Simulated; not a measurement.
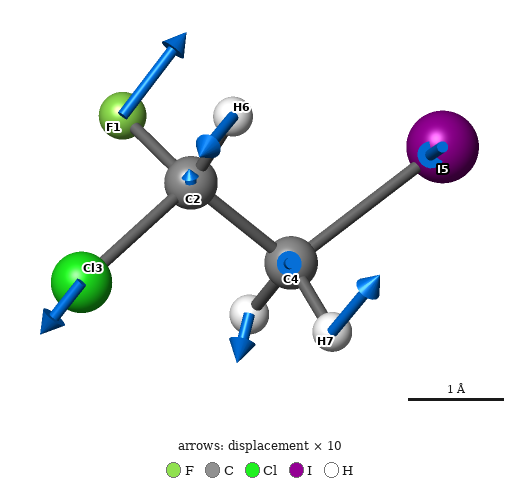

This is a relaxation of C₂H₃ClFI (coarse preliminary run). The starting structure is drawn; blue arrows show the displacements, magnified 10 times. The two geometries are superimposed by the best rigid fit.

The picture is a ball-and-stick view, seen at a tilt.

The start comes from a force field.

The calculation used RKS PBE-D4/def2-SVP. Set-up: force threshold 0.03 eV/Å; at most 200 steps.

> What did the optimiser do to the structure, and how much energy did it gain?

The F atom moves most after the best rigid fit: 0.11 Å. Largest moves by element: F 0.11 Å, H 0.10 Å, I 0.08 Å, Cl 0.07 Å, C 0.04 Å. Near-neighbour distances that change, for instance: C–Cl 1.759 → 1.817 Å, C–H 1.062 → 1.104 Å, C–F 1.334 → 1.360 Å, C–C 1.487 → 1.513 Å. Among the angles between lasting bonds that change: C–C–H 115.0° → 110.9°, F–C–Cl 105.4° → 109.2°, H–C–H 107.4° → 110.4°. The energy falls by 3.61 kcal/mol in 4 accepted moves (5 points after the start). The largest force component goes from 2.1 to 0.018 eV/Å. The line search rejected the trial step at point 3 of the run, counted from 0. The run took 8 s on 4 threads of Arm Neoverse V2, on a shared host.
